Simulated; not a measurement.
This input was run:

```
crystal:
  lattice:
    - [2.0104321811, -3.452682755, 0.0]
    - [2.0104321811, 3.452682755, 0.0]
    - [0.0, 0.0, 4.0586608828]
  atoms:
    - { symbol: Ti, position: [0.0, 0.0, 0.0] }
    - { symbol: W, position: [0.5, 0.5, 0.5] }
    - { symbol: "N", position: [0.0, 0.0, 0.5] }
    - { symbol: "N", position: [0.0, 0.5, 0.0] }
    - { symbol: "N", position: [0.5, 0.0, 0.0] }
basis:
  ecutwfc: 420
kpoints:
  mp_grid: { grid: [10, 10, 10] }
  band_path:
    path:
      - [[0.0, 0.0, 0.0], [-0.5, 0.5, 0.0], [-0.33476284, 0.66523716, 0.0]]
      - [[0.33476284, 0.33476284, 0.0], [0.0, 0.0, 0.0], [0.0, 0.0, 0.5], [0.33476284, 0.33476284, 0.5]]
      - [[-0.33476284, 0.66523716, 0.5], [-0.5, 0.5, 0.5], [-0.5, 0.5, 0.0]]
      - [[0.0, 0.0, 0.0], [0.0, 0.5, 0.0], [0.0, 0.5, 0.5], [0.0, 0.0, 0.5], [-0.5, 0.5, 0.5]]
    npoints: 14
hamiltonian:
  xc: pbe
scf:
  occupations: { method: gaussian, width: 0.1 }
  n_extra_bands: 12
output:
  forces: true
  stress: true
  eigenvalues: true
  populations: true
  dos: { projected: true, de: 0.02, nscf_kmesh: { grid: [12, 12, 12] } }
  bader: true
  write_density: true
  write_potential: true
  elf: true
  volumetric_format: npy
```

Run as:
```bash
dft run input.yaml --threads 1 --pin off --max-ram 2560MiB --backend cpu --events-out ev --progress --plain --runs-dir out
```

What will the band structure and density of states look like? The path is Γ–Y–C0|Σ0–Γ–Z–A0|E0–T–Y|Γ–S–R–Z–T.

A metal: 5 bands cross the Fermi level along this path. The density of states at the Fermi level is about 4.1 per eV and cell (mean within 0.25 eV), or 0.82 per atom. By projected weight, the states within 0.3 eV of the Fermi level are W 5d (60 %), N 2p (20 %) and Ti 3d (15 %).

The structure is an invented one, so it need not be a known or stable phase. The electron count is odd and the run has no spin polarisation, so a magnetic state may lie lower. Spin-orbit coupling is left out, which matters for W.

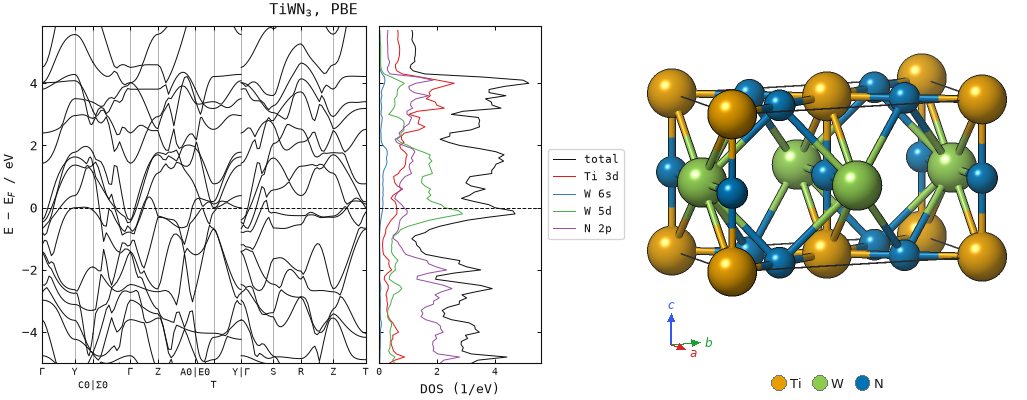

Band structure and density of states, beside the structure. Energies are counted from the Fermi level. The partial curves are projected on Löwdin-orthogonalised atomic shells.

Time and hardware: the PBE single point behind this (5 atoms in its input) needed 51 s (wall time) on one thread of AMD EPYC 9R45 (Zen 5), with a peak memory of 0.69 GiB. The host was shared with other jobs. The program was a development build.
